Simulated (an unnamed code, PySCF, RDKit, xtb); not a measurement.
**SeF: a search for the lowest isomer**

Task: start from the formula SeF (odd number of electrons), draw up candidate structures, narrow them down in stages, and characterise the one that lies lowest at 298.15 K.

The funnel: GFN2-xTB relaxations, single points with a density functional, relaxations at PBE0-D3(BJ)/def2-SVP, harmonic vibrations, and a last energy at a higher level. All values are calculated.

**1. Possible bonding patterns**

All bonding patterns within simple valence rules are listed by program: one Lewis structure each, at most two rings and one unusual centre or charged pair. O–O, O–halogen and N–halogen bonds and N–N–N chains are not drawn. That gives 1 candidate.

```
label  SMILES     spin
 c144   F[Se]  doublet
```

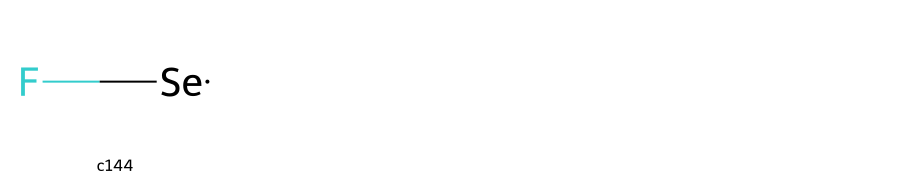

Structural formulas of the candidates.

Candidates are built by distance geometry, with a force field where one applies, in up to four conformers (letters a to d). 2 starts with atoms placed at random are added, to find patterns that the rules miss.

**2. Search with GFN2-xTB**

All 3 starts are relaxed the same way. One of them, c144a (enumerated, embedded by distance geometry and UFF), in full:

start.xyz reads:

```xyz
2
c144a
F     -1.444327    -3.391459     0.383276
Se     0.169824    -3.656502     1.143484
```

Launch:

```bash
$ xtb start.xyz --gfn 2 --opt --uhf 1
```

Output, cut to the lines that bear on the results:

```text
* xtb version 6.7.1
[...]
          :  # basis functions                  14          :
[...]
          :  # electrons                        13          :
[...]
          :  Hamiltonian                  GFN2-xTB          :
[...]
          :  net charge                          0          :
          :  unpaired electrons                  1          :
[...]
   *** convergence criteria satisfied after 10 iterations ***
[...]
   *** GEOMETRY OPTIMIZATION CONVERGED AFTER 2 ITERATIONS ***
[...]
   *** convergence criteria satisfied after 3 iterations ***
[...]
         ::                     SUMMARY                     ::
         :::::::::::::::::::::::::::::::::::::::::::::::::::::
         :: total energy              -7.879364920325 Eh    ::
         :: gradient norm              0.000522839801 Eh/a0 ::
         :: HOMO-LUMO gap              3.151892329348 eV    ::
         ::.................................................::
         :: SCC energy                -7.880429035599 Eh    ::
         :: -> isotropic ES            0.009848066831 Eh    ::
         :: -> anisotropic ES         -0.000086432172 Eh    ::
         :: -> anisotropic XC         -0.000580737712 Eh    ::
         :: -> dispersion             -0.000408431338 Eh    ::
         :: repulsion energy           0.001064115274 Eh    ::
         :: add. restraining           0.000000000000 Eh    ::
         :: total charge              -0.000000000000 e     ::
         :::::::::::::::::::::::::::::::::::::::::::::::::::::
[...]
         7        1.5000           -0.4050202             -11.0212 (HOMO)
         8                         -0.2891903              -7.8693 (LUMO)
[...]
     #   Z          covCN         q      C6AA      α(0)
     1   9          0.778    -0.198    11.216     3.956
     2  34          0.778     0.198   220.090    26.001
[...]
     #   Z sym  total        # sym  WBO       # sym  WBO       # sym  WBO
 ---------------------------------------------------------------------------
     1   9      1.195 --     2      1.195
     2  34      1.195 --     1      1.195
 ---------------------------------------------------------------------------
[...]
molecular dipole:
                 x           y           z       tot (Debye)
 q only:        0.605      -0.099       0.285
   full:        0.682      -0.112       0.321       1.936
molecular quadrupole (traceless):
[...]
          | TOTAL ENERGY               -7.879364920325 Eh   |
          | GRADIENT NORM               0.000522839801 Eh/α |
          | HOMO-LUMO GAP               3.151892329348 eV   |
           -------------------------------------------------
[...]
```

**3. What the search left**

3 of the 3 relaxations converged; 2 ended on a minimum already found. 1 distinct structure remains:

```
label             start  SMILES after     spin  energy (kcal/mol)
 c008  random and drawn         F[Se]  doublet                0.0
```

GFN2-xTB has no spin polarisation, so it can't rank spin states and is rough for open shells.

**4. Second filter: single points**

A choice of the minima (the low ones first, few conformers of a pattern, up to a cap) and the lowest that fell apart get a single point at r2SCAN-D4/def2-SVP on the tight-binding geometry, and one at HF/STO-3G for comparison. The first, c008:

input.yaml reads:

```yaml
crystal:
  periodic: [false, false, false]
  atoms:
    - symbol: F
      position_ang: [-0.812644, -0.092680, -0.732308]
    - symbol: Se
      position_ang: [-1.097006, 0.010090, 1.049278]
basis:
  gaussian: {orbitals: def2-SVP}
magnetization: {spin_polarized: true, initial_magnetization: 1}
hamiltonian: {xc: {name: r2SCAN}, dispersion: d4}
scf: {lower_state_search: "off"}
```

Launch:

```bash
$ dft run input.yaml --threads 1 --pin off --max-ram 2610MiB --events-out events.jsonl --progress --plain --runs-dir runs
```

Output, cut to the lines that bear on the results:

```text
Warning: RAYON_NUM_THREADS=1 ignored (pool sized by the plan → 1); use --threads N
Functional definition: r2SCAN
  name "r2SCAN"
[...]
494 factors; their error is unknown
[...]
mean field -68053.23451495 eV, -2500.9102402852 hartree, gradient 1.9e-6 eV, S^2 0.753180; 0 other end points of the search recorded, 0 dependent functions left out
reference -68053.23451979 eV, -2500.9102404631 hartree; 22, 21 occupied and 24, 25 virtual orbitals, 494 factors
Total energy: -68053.23784750 eV, -2500.9103627543 hartree
Checks for a lower state left out: stability, starts, cluster_reference, orbital_swaps, neighbouring_geometries, increment
```

Wall time 1.3 s (1 thread of Arm Neoverse V2, shared host).

Relative energies in kcal/mol, each column from its lowest structure that stays in one piece:

```
label  SMILES     spin  GFN2-xTB  HF/STO-3G  r2SCAN-D4/def2-SVP
 c008   F[Se]  doublet       0.0        0.0                 0.0
```

**5. Refinement at PBE0-D3(BJ)/def2-SVP**

1 candidate is relaxed at PBE0-D3(BJ)/def2-SVP (chosen among the lowest in one piece). The first, c008:

input.yaml reads:

```yaml
crystal:
  periodic: [false, false, false]
  atoms:
    - {symbol: F, position_ang: [-0.812644, -0.092680, -0.732308]}
    - {symbol: Se, position_ang: [-1.097006, 0.010090, 1.049278]}
basis:
  gaussian:
    orbitals: def2-SVP
magnetization:
  spin_polarized: true
  initial_magnetization: 1
hamiltonian:
  xc: {name: PBE0}
  dispersion: d3bj
relax:
  f_tol: 0.003
```

Launch:

```bash
$ dft run input.yaml --threads 1 --pin off --max-ram 2610MiB --events-out events.jsonl --progress --plain --runs-dir runs
```

Output, cut to the lines that bear on the results:

```text
Warning: RAYON_NUM_THREADS=1 ignored (pool sized by the plan → 1); use --threads N
[...]
Functional definition: PBE0
  name "PBE0"
[...]
463 factors; integrals over basis functions are off by at most 3.8e-4 eV
[...]
mean field -68044.22413732 eV, -2500.5791150147 hartree, gradient 3.1e-5 eV, S^2 0.752613; 1 other end points of the search recorded, 0 dependent functions left out
[...]
reference -68044.22414997 eV, -2500.5791154799 hartree; 22, 21 occupied and 24, 25 virtual orbitals, 463 factors
relax step   1: F+E_penalty+E_count = -68044.23520514 eV  Δ(F+E_penalty+E_count) = +0.000e0 eV  max|allowed force component| = 1.350e0 eV/Å  Δτ_max = 0.0000 Å  (34 SCF iters, accepted)
[...]
relax step   3: F+E_penalty+E_count = -68044.27531715 eV  Δ(F+E_penalty+E_count) = -7.560e-3 eV  max|allowed force component| = 6.277e-2 eV/Å  Δτ_max = 0.0130 Å  (33 SCF iters, accepted)
[...]
relax step   4: F+E_penalty+E_count = -68044.27538817 eV  Δ(F+E_penalty+E_count) = -7.102e-5 eV  max|allowed force component| = 4.641e-4 eV/Å  Δτ_max = 0.0011 Å  (23 SCF iters, accepted)
463 factors; integrals over basis functions are off by at most 4.4e-4 eV
mean field -68044.26430886 eV, -2500.5805912916 hartree, gradient 7.2e-5 eV, S^2 0.752579; 1 other end points of the search recorded, 0 dependent functions left out
[...]
reference -68044.26432165 eV, -2500.5805917617 hartree; 22, 21 occupied and 24, 25 virtual orbitals, 463 factors
Total energy: -68044.27540096 eV, -2500.5809989189 hartree
Atom 0 at    -0.817043    -0.091090    -0.704749 Å, force     0.000074    -0.000027    -0.000464 eV/Å
Atom 1 at    -1.092607     0.008500     1.021719 Å, force    -0.000074     0.000027     0.000464 eV/Å
Dipole moment:    -0.053112     0.019195     0.332760 e Å
```

It took 5.7 s on 1 thread of Arm Neoverse V2, shared host.

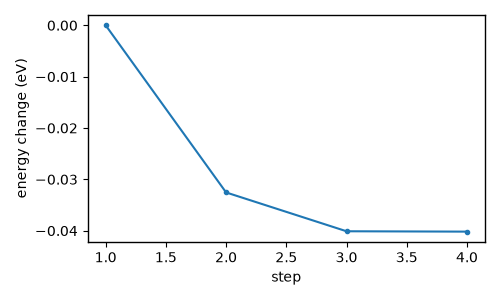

Energy along the run, all evaluated steps.

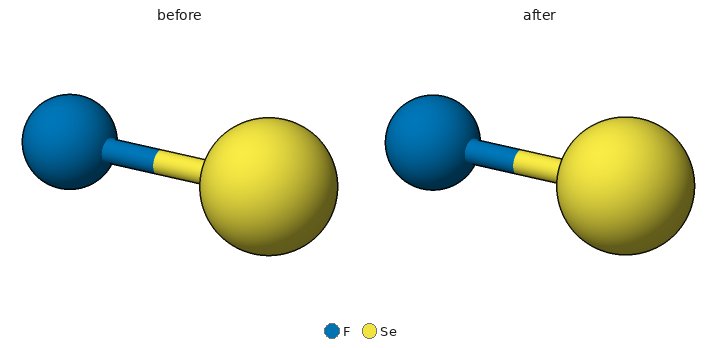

Before and after, at one scale.

After the run. Bond lengths: F1–Se2 1.751 Å.

**6. The relaxed candidates**

```
label     spin  r2SCAN-D4/def2-SVP (kcal/mol)  PBE0-D3(BJ)/def2-SVP, relaxed (kcal/mol)   time
 c008  doublet                            0.0                                       0.0  5.7 s
```

**7. Are they minima? Harmonic frequencies**

The lowest few in one piece go on as finalists. Harmonic vibrations at PBE0-D3(BJ)/def2-SVP test each finalist and give the zero-point energy and the thermal terms. The first, c008:

input.yaml reads:

```yaml
crystal:
  periodic: [false, false, false]
  atoms:
    - {symbol: F, position_ang: [0.000000, 0.000000, -0.875578]}
    - {symbol: Se, position_ang: [0.000000, 0.000000, 0.875578]}
basis:
  gaussian: {orbitals: def2-SVP}
magnetization: {spin_polarized: true, initial_magnetization: 1}
hamiltonian: {xc: {name: PBE0}, dispersion: d3bj}
scf: {lower_state_search: "off"}
phonons: {}
```

Launch:

```bash
$ dft run input.yaml --threads 1 --pin off --max-ram 2610MiB --events-out events.jsonl --progress --plain --runs-dir runs
```

Output, cut to the lines that bear on the results:

```text
Warning: RAYON_NUM_THREADS=1 ignored (pool sized by the plan → 1); use --threads N
[... 2 set-up lines as earlier in the session ...]
[...]
463 factors; integrals over basis functions are off by at most 4.4e-4 eV
[...]
mean field -68044.26430883 eV, -2500.5805912908 hartree, gradient 2.3e-6 eV, S^2 0.752579; 0 other end points of the search recorded, 0 dependent functions left out
[...]
reference -68044.26432163 eV, -2500.5805917608 hartree; 22, 21 occupied and 24, 25 virtual orbitals, 463 factors
[...]
463 factors; integrals over basis functions are off by at most 4.4e-4 eV
mean field -68044.26430884 eV, -2500.5805912908 hartree, gradient 1.1e-6 eV, S^2 0.752579; 0 other end points of the search recorded, 0 dependent functions left out
[...]
reference -68044.26432163 eV, -2500.5805917609 hartree; 22, 21 occupied and 24, 25 virtual orbitals, 463 factors
[...]
463 factors; integrals over basis functions are off by at most 4.4e-4 eV
[...]
reference -68044.26423511 eV, -2500.5805885815 hartree; 22, 21 occupied and 24, 25 virtual orbitals, 463 factors
[...]
463 factors; integrals over basis functions are off by at most 4.5e-4 eV
mean field -68044.26421834 eV, -2500.5805879652 hartree, gradient 2.5e-6 eV, S^2 0.752578; 0 other end points of the search recorded, 0 dependent functions left out
[...]
reference -68044.26423113 eV, -2500.5805884354 hartree; 22, 21 occupied and 24, 25 virtual orbitals, 463 factors
Total energy: -68044.27540094 eV, -2500.5809989180 hartree
Atom 0 at     0.000000     0.000000    -0.875578 Å, force     0.000000    -0.000000    -0.000447 eV/Å
Atom 1 at     0.000000     0.000000     0.875578 Å, force    -0.000000     0.000000     0.000447 eV/Å
Dipole moment:    -0.000000    -0.000000     0.337520 e Å
Vibrations: 709.16 cm⁻¹, zero-point energy 0.043962 eV
Checks for a lower state left out: stability, starts, cluster_reference, orbital_swaps, neighbouring_geometries, increment
```

It took 9 s on 1 thread of Arm Neoverse V2, shared host.

**8. Thermal terms of the finalists**

At 298.15 K and 1 atm, ideal gas, rigid rotor and harmonic oscillator:

```
label  SMILES     spin  point group  lowest mode (cm⁻¹)  zero-point (kcal/mol)  G − E (kcal/mol)
 c008   F[Se]  doublet          C∞v                 709                    1.0             -13.5
```

**9. The final energy**

Single points at CCSD(T)/def2-TZVPP on the refined geometries decide the order.

c008, CCSD(T)/def2-TZVPP:

input.yaml reads:

```yaml
crystal:
  periodic: [false, false, false]
  atoms:
    - {symbol: F, position_ang: [0.000000, 0.000000, -0.875578]}
    - {symbol: Se, position_ang: [0.000000, 0.000000, 0.875578]}
basis:
  gaussian:
    orbitals: def2-TZVPP
scf:
  omitted_lower_state_checks: [cluster_reference]
magnetization:
  spin_polarized: true
  initial_magnetization: 1
correlation:
  method: ccsd_t
  frozen_orbitals: {Se: 9, F: 1}
```

Launch:

```bash
$ dft run input.yaml --threads 1 --pin off --max-ram 2610MiB --events-out events.jsonl --progress --plain --runs-dir runs
```

Output, cut to the lines that bear on the results:

```text
Warning: RAYON_NUM_THREADS=1 ignored (pool sized by the plan → 1); use --threads N
Functional definition: HF
  name "HF"
[...]
535 factors; integrals over basis functions are off by at most 1.1e-3 eV
[...]
mean field -68009.04118027 eV, -2499.2861651912 hartree, gradient 5.5e-6 eV, S^2 0.762503; 4 other end points of the search recorded, 0 dependent functions left out
10 core orbitals not correlated: weight in the atoms' cores, before any rotation towards them, 1.000 or more for the frozen orbitals, at most 0.000 for the correlated occupied ones
reference -68009.04118027 eV, -2499.2861651912 hartree; 12, 11 occupied and 57, 58 virtual orbitals, 535 factors
second order -13.35383940 eV of doubles, -0.00000000 eV of singles
cycle   1  -13.12984886 eV  change    2.2e-1 eV  update   9.2e-2
[...]
cycle  11  -13.56209495 eV  change   -8.2e-6 eV  update   9.3e-6
perturbative correction -0.45020007 eV, -0.0165445473 hartree
Total energy: -68023.05347529 eV, -2499.8011075353 hartree
Checks for a lower state left out: cluster_reference
```

It took 6 s on 1 thread of Arm Neoverse V2, shared host.

**10. Putting it together**

Energies in kcal/mol from c008; G adds the thermal terms to the CCSD(T)/def2-TZVPP energy. The columns left of the relaxed level are at the tight-binding geometries.

```
label  SMILES     spin  GFN2-xTB  HF/STO-3G  r2SCAN-D4/def2-SVP  PBE0-D3(BJ)/def2-SVP  HF/def2-TZVPP  MP2/def2-TZVPP  CCSD(T)/def2-TZVPP    G  share at equilibrium     T1
 c008   F[Se]  doublet       0.0        0.0                 0.0                   0.0            0.0             0.0                 0.0  0.0               100.0 %  0.015
```

Lowest found: c008, `F[Se]`, a doublet of point group C∞v. Bond lengths: F1–Se2 1.751 Å.

```xyz
2

F     0.0000    0.0000   -0.8756
Se    0.0000    0.0000    0.8756
```

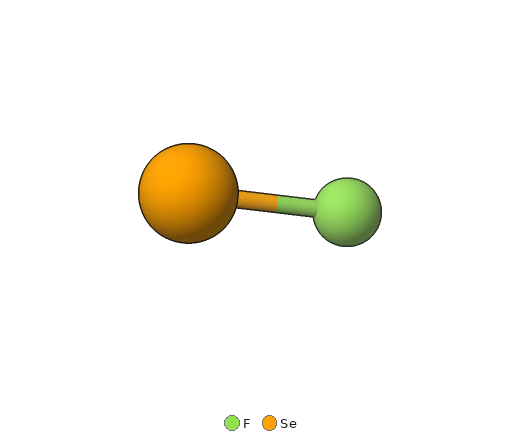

The lowest structure found, seen from a chosen angle (fluorine green, selenium orange).

**11. Density, orbitals and dipole (PBE0/def2-TZVPD)**

input.yaml reads:

```yaml
crystal:
  periodic: [false, false, false]
  atoms:
    - symbol: F
      position_ang: [0.000000, 0.000000, -0.875578]
    - symbol: Se
      position_ang: [0.000000, 0.000000, 0.875578]
basis:
  gaussian:
    orbitals: def2-TZVPD
hamiltonian:
  xc: pbe0
output: {forces: true, orbitals: {seedname: orbitals}}
magnetization:
  spin_polarized: true
  initial_magnetization: 1
```

Launch:

```bash
$ dft run input.yaml --threads 1 --pin off --max-ram 2610MiB --events-out events.jsonl --progress --plain --runs-dir runs
```

Output, cut to the lines that bear on the results:

```text
Warning: RAYON_NUM_THREADS=1 ignored (pool sized by the plan → 1); use --threads N
[... 2 set-up lines as earlier in the session ...]
[...]
650 factors; their error is unknown
[...]
mean field -68055.91665887 eV, -2501.0088072564 hartree, gradient 9.9e-6 eV, S^2 0.753737; 0 other end points of the search recorded, 0 dependent functions left out
[...]
reference -68055.91669456 eV, -2501.0088085677 hartree; 22, 21 occupied and 75, 76 virtual orbitals, 650 factors
Total energy: -68055.91669456 eV, -2501.0088085677 hartree
Atom 0 at     0.000000     0.000000    -0.875578 Å, force     0.000000     0.000000     0.355510 eV/Å
Atom 1 at     0.000000     0.000000     0.875578 Å, force    -0.000000    -0.000000    -0.355510 eV/Å
Dipole moment:     0.000000    -0.000000     0.296432 e Å
```

Run time: 2.8 s. Hardware: 1 thread of Arm Neoverse V2, shared host.

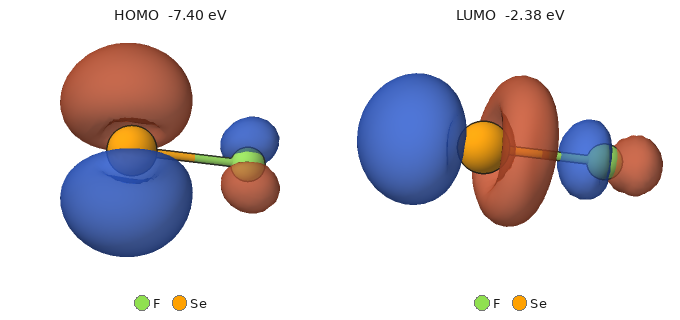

Frontier orbitals of this run (spin up), surfaces at ±0.2 Å^-3/2.

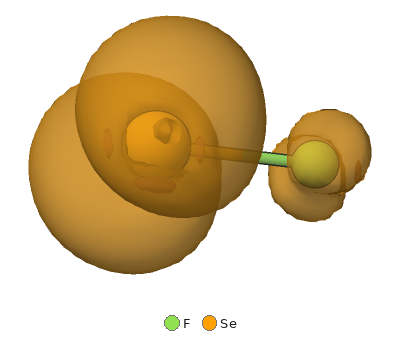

Spin density, surfaces at ±0.03 e/Å³.

**12. Frequencies after a tight-binding relaxation (GFN2-xTB)**

start.xyz reads:

```xyz
2
c008
F      0.000000     0.000000    -0.875578
Se     0.000000     0.000000     0.875578
```

Launch:

```bash
$ xtb start.xyz --gfn 2 --ohess tight --uhf 1
```

Output, cut to the lines that bear on the results:

```text
* xtb version 6.7.1
[...]
          :  # basis functions                  14          :
[...]
          :  # electrons                        13          :
[...]
          :  Hamiltonian                  GFN2-xTB          :
[...]
          :  net charge                          0          :
          :  unpaired electrons                  1          :
[...]
   *** convergence criteria satisfied after 10 iterations ***
[...]
   *** GEOMETRY OPTIMIZATION CONVERGED AFTER 5 ITERATIONS ***
[...]
   *** convergence criteria satisfied after 3 iterations ***
[...]
         ::                     SUMMARY                     ::
         :::::::::::::::::::::::::::::::::::::::::::::::::::::
         :: total energy              -7.879365358880 Eh    ::
         :: gradient norm              0.000004991834 Eh/a0 ::
         :: HOMO-LUMO gap              3.143414261397 eV    ::
         ::.................................................::
         :: SCC energy                -7.880416602373 Eh    ::
         :: -> isotropic ES            0.009876464114 Eh    ::
         :: -> anisotropic ES         -0.000082789106 Eh    ::
         :: -> anisotropic XC         -0.000574453955 Eh    ::
         :: -> dispersion             -0.000408470212 Eh    ::
         :: repulsion energy           0.001051243493 Eh    ::
         :: add. restraining           0.000000000000 Eh    ::
         :: total charge               0.000000000000 e     ::
         :::::::::::::::::::::::::::::::::::::::::::::::::::::
[...]
         7        1.5000           -0.4051020             -11.0234 (HOMO)
         8                         -0.2895836              -7.8800 (LUMO)
[...]
     #   Z          covCN         q      C6AA      α(0)
     1   9          0.778    -0.198    11.219     3.956
     2  34          0.778     0.198   220.081    26.001
[...]
molecular dipole:
                 x           y           z       tot (Debye)
 q only:        0.000       0.000       0.677
   full:        0.000       0.000       0.765       1.944
molecular quadrupole (traceless):
[...]
          | TOTAL ENERGY               -7.879365358880 Eh   |
          | TOTAL ENTHALPY             -7.874670101251 Eh   |
          | TOTAL FREE ENERGY          -7.900811438450 Eh   |
          | GRADIENT NORM               0.000004988776 Eh/α |
[...]
```

Hardware: 1 thread of Arm Neoverse V2, shared host.

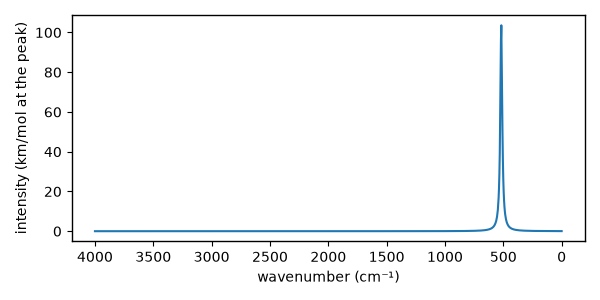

Harmonic infrared spectrum, unscaled, lines broadened by 10 cm⁻¹.

**13. Electronic excitations (TD-CAM-B3LYP/def2-SVPD)**

start.xyz reads:

```xyz
2

F      0.000000     0.000000    -0.875578
Se     0.000000     0.000000     0.875578
```

input.py reads:

```python
from pyscf import gto, dft, tdscf

mol = gto.M(
    atom='start.xyz',
    spin=1,
    basis='def2-svpd',
    max_memory=1860,
    verbose=3,
)

mf = dft.UKS(mol, xc='cam-b3lyp')
mf = mf.density_fit(auxbasis='def2-universal-jkfit')
mf.max_cycle = 100
mf.grids.level = 2
mf.kernel()
if not mf.converged:
    mf = mf.newton().run(mf.mo_coeff, mf.mo_occ)

e_final = mf.e_tot
print('Final energy', e_final)

td = mf.TDA()
td.nstates = 5
td.kernel()
td.analyze()
roots = td.e * 27.211386
osc = td.oscillator_strength()
print('state   eV      nm      f')
for i, (w, f) in enumerate(zip(roots, osc), 1):
    print('%3d %9.4f %8.1f %9.5f' % (i, w, 1239.842 / w, f))
```

Launch:

```bash
$ OMP_NUM_THREADS=1 python input.py
```

Output:

```text
WARN: HOMO -0.259466845915537 >= LUMO -0.259466845915535

converged SCF energy = -2501.08030842986  <S^2> = 0.75269002  2S+1 = 2.0026882
Final energy -2501.080308429864
Excitation energies (eV)
[2.28096836 3.27569334 3.86310058 6.25057639 6.31344251]

** Excitation energies and oscillator strengths **
state   eV      nm      f
  1    2.2810    543.6   0.00001
  2    3.2757    378.5   0.00092
  3    3.8631    320.9   0.00042
  4    6.2506    198.4   0.00000
  5    6.3134    196.4   0.02734
```

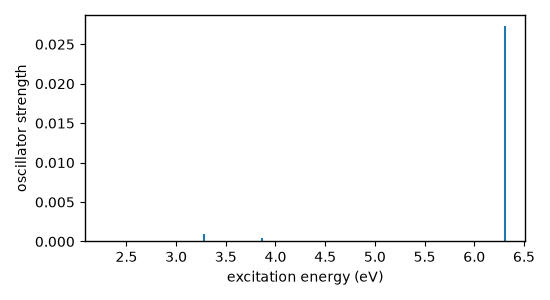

Vertical excitations as sticks.

The roots found:

```
excited state  energy (eV)  strength
            1        2.281    0.0000
            2        3.276    0.0009
            3        3.863    0.0004
            4        6.251    0.0000
            5        6.313    0.0273
```

(Part 1 of 2 ends here.)
